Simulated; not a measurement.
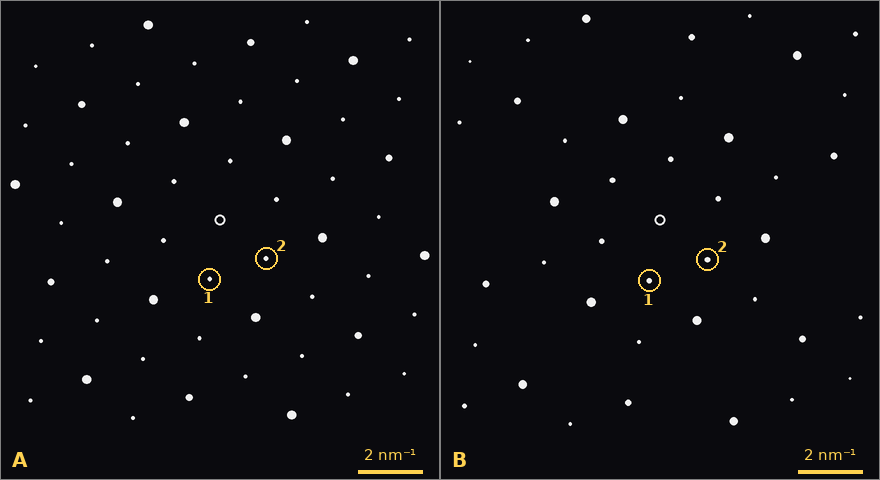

Kinematic electron diffraction patterns (200 kV, B = 0.5 Å², same scale) along [001] of the run's own cell, for the start and the end of one relaxation of Rb2SbF6 with DFT, PAW plane waves, r2scan. k mesh 5×5×6. The start is a generated model structure, and the relaxation ends in the nearest stationary point of its symmetry, not necessarily the ground state. Spot 1 is -1 0 0 and spot 2 is 0 -1 0 in both.

Start structure:

```
Rb F Sb
1.0
     5.95947    0.00000    0.00000
    -2.97974    5.16106    0.00000
     0.00000    0.00000    4.90479
Rb F Sb
2 6 1
Direct
  0.33330 0.66670 0.69500
  0.66670 0.33330 0.30500
  0.14400 0.85600 0.21300
  0.14400 0.28800 0.21300
  0.71200 0.85600 0.21300
  0.85600 0.14400 0.78700
  0.28800 0.14400 0.78700
  0.85600 0.71200 0.78700
  0.00000 0.00000 0.00000
```

Which pattern belongs to the start structure, and which to the relaxed one?

Answer. B is the start: its cell gives d(1) = 5.161 Å, d(2) = 5.161 Å and an angle of 60.0°. A is the relaxed structure, with d(1) = 5.320 Å (+3.1 %), d(2) = 5.320 Å (+3.1 %) and 60.0°.

Name reflections whose intensity changes strongly on relaxation.

Answer. 3 -1 0 comes into sight; 0 1 0 goes from 11 to 5.9 % of the strongest spot.

What did the relaxation do to the structure and the energy?

Answer. The volume changed by +3.8 % to 17.41 Å³ an atom; with the mean shift removed, the atoms moved by up to 0.20 Å relative to the cell; the space group stayed P-3m1 (No. 164); the free energy fell by 370 meV an atom. Relaxed cell: a = 6.143 Å, b = 6.143 Å, c = 4.794 Å, α = 90.00°, β = 90.00°, γ = 120.00°.

Cost: the run behind this (9 atoms in its input) took 1.7 min of wall time on 2 threads of Arm Neoverse V2, with a peak memory of 0.83 GiB. Command: `dft run input.yaml --threads 2 --pin off --max-ram 2560MiB --backend cpu --events-out ev --progress --plain --runs-dir out`. The host was shared, and the program was a development build.
